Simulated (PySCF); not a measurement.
**Excited-state calculation of C3H8SSi**

C3H8SSi, computed with TDDFT CAM-B3LYP/def2-SVPD, vertical, gas phase, core orbitals frozen in the response (PySCF 2.14.0).

The geometry comes from this level: PBE0-D3(BJ)/def2-SVP.

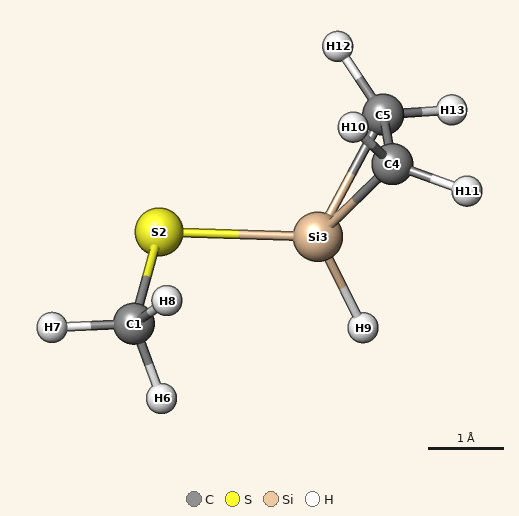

Fig. 1: The structure (ball-and-stick view, seen at an oblique angle; atoms are numbered from 1 in the order of the input). Bond lengths as drawn: C–C 1.54 Å, C–H 1.10 Å, C–S 1.83 Å, C–Si 1.86 Å, H–Si 1.49 Å and S–Si 2.12 Å.

Input file:
```
{"job": {"kind": "uv", "xc": "CAM-B3LYP", "basis": "def2-SVPD", "dynamic": true, "nstates": 6, "ntriplets": 0}, "charge": 0, "multiplicity": 1}
C      2.488874    -0.008082     0.309364
S      1.498629    -0.529326    -1.132741
Si    -0.305205     0.540349    -0.807145
C     -1.566406    -0.145532     0.375093
C     -1.883138    -0.386228    -1.113018
H      2.651118     1.078766     0.316264
H      3.463821    -0.505789     0.214374
H      2.016997    -0.321745     1.250590
H     -0.259014     2.007921    -1.031642
H     -1.307362    -1.028760     0.969185
H     -2.227438     0.545742     0.910363
H     -1.817913    -1.420177    -1.468595
H     -2.743949     0.149731    -1.527714
```

The first line tells a small driver script what to run in PySCF; the rest is the geometry in Å.

Machine: 1 CPU thread, shared host.

Launch command:
```bash
OMP_NUM_THREADS=1 python <driver script> task.json out
```

What the program printed:
```
coarse grid: 11472 points
cycle   1  E = -806.3127753734  dE =  4.302e-01  |g| = 3.323e-01  |ddm| = 4.395e+00
cycle   2  E = -806.3198865937  dE = -7.111e-03  |g| = 3.164e-01  |ddm| = 9.059e-01
cycle   3  E = -806.3479231225  dE = -2.804e-02  |g| = 3.842e-02  |ddm| = 4.368e-01
cycle   4  E = -806.3483255359  dE = -4.024e-04  |g| = 1.718e-02  |ddm| = 8.209e-02
cycle   5  E = -806.3484152573  dE = -8.972e-05  |g| = 2.941e-03  |ddm| = 3.077e-02
cycle   6  E = -806.3484182680  dE = -3.011e-06  |g| = 6.718e-04  |ddm| = 7.074e-03
final grid: 100272 points
cycle   7  E = -806.4462247266  dE = -1.822e-05  |g| = 2.680e-03  |ddm| = 3.571e-02
cycle   8  E = -806.4462246798  dE =  4.681e-08  |g| = 2.789e-03  |ddm| = 7.421e-03
cycle   9  E = -806.4462267173  dE = -2.037e-06  |g| = 1.543e-04  |ddm| = 3.198e-03
cycle  10  E = -806.4462267240  dE = -6.742e-09  |g| = 1.013e-04  |ddm| = 4.697e-04
cycle  11  E = -806.4462267272  dE = -3.129e-09  |g| = 1.854e-05  |ddm| = 1.666e-04
cycle  12  E = -806.4462267273  dE = -1.125e-10  |g| = 6.626e-06  |ddm| = 3.855e-05
```

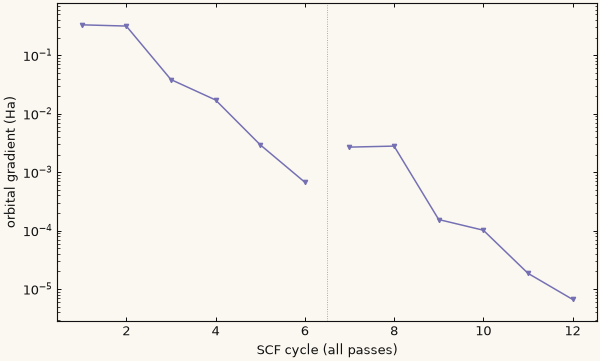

Fig. 2: Convergence of the self-consistent field: orbital gradient against the SCF cycle. The dotted line marks the change from a coarse to the final integration grid. The first 6 cycles use a coarse grid, the final grid takes over at cycle 7, and the field converges after 12 cycles in all.

```
converged SCF energy = -806.4462267273

Static polarisability (au): isotropic 85.070, principal 74.174 75.368 105.668

Singlet excitations
state   eV       nm        f      main configurations
  1   5.4760    226.4   0.01897   H->L 0.58, H-1->L 0.29
  2   6.1124    202.8   0.00776   H->L+1 0.69
  3   6.2195    199.3   0.12033   H-1->L 0.49, H->L 0.24
  4   6.5991    187.9   0.07610   H->L+2 0.59, H->L 0.09
  5   6.7171    184.6   0.04218   H-1->L+1 0.66, H->L+1 0.08
  6   6.8349    181.4   0.00916   H->L+3 0.67, H->L+2 0.11
```

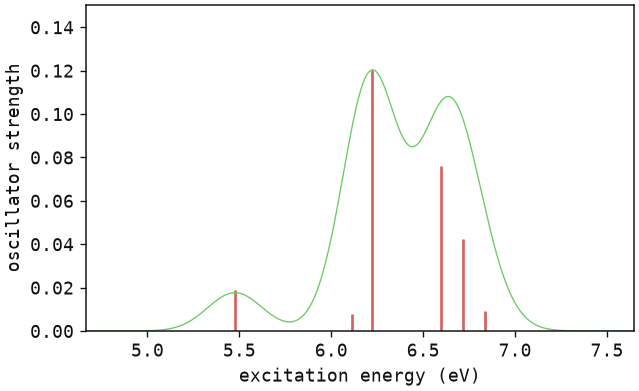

Fig. 3: Computed excitations as sticks (degenerate states added up, dark ones marked on the axis), with a Gaussian envelope of 0.35 eV full width at half maximum, scaled to the tallest. Of the 6 states the lowest lies at 5.48 eV (f = 0.019); the strongest line is at 6.22 eV, or 199 nm (f = 0.120).

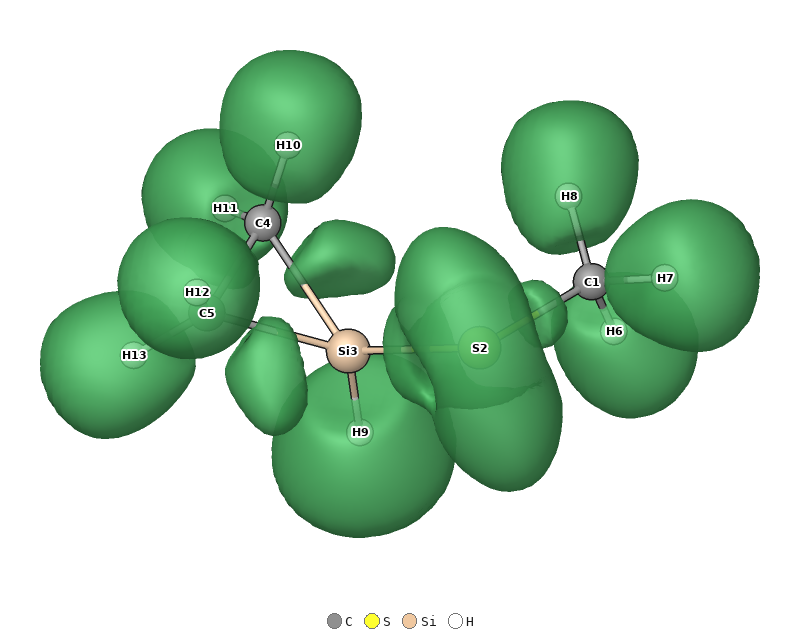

Fig. 4: Isosurface of the ELF at 0.8 (green), seen face on. Only the valence region is drawn (cores and ρ < 0.01 e/Å³ removed). C–S (1.83 Å): the ELF peaks at about 0.95 between the atoms, which marks localised, shared-pair bonding.

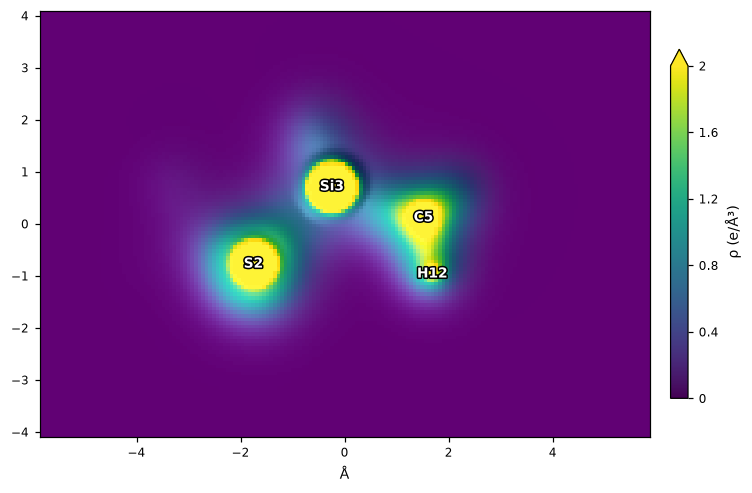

Fig. 5: Total electron density on the plane of atoms Si3, C5 and H12. The section cuts through S, Si, C and H sites. C–Si (1.86 Å): ρ is about 0.89 e/Å³ halfway. Si–S (2.12 Å): ρ at the midpoint is about 0.85 e/Å³. C–H (1.10 Å): ρ at the midpoint is about 1.9 e/Å³.

Summary:

| quantity | value |
| --- | --- |
| outcome | converged |
| total energy | −806.446227 hartree |
| HOMO | −8.00 eV |
| LUMO | 0.72 eV |
| dipole moment | 1.46 D |
| mean polarisability | 85.07 a.u. |
| lowest excitation | 5.48 eV |
| wall time | 68 s |
| peak memory | 0.81 GiB |

Hardware used: one thread of Intel Xeon at 2.5 GHz. The machine was shared with other jobs.
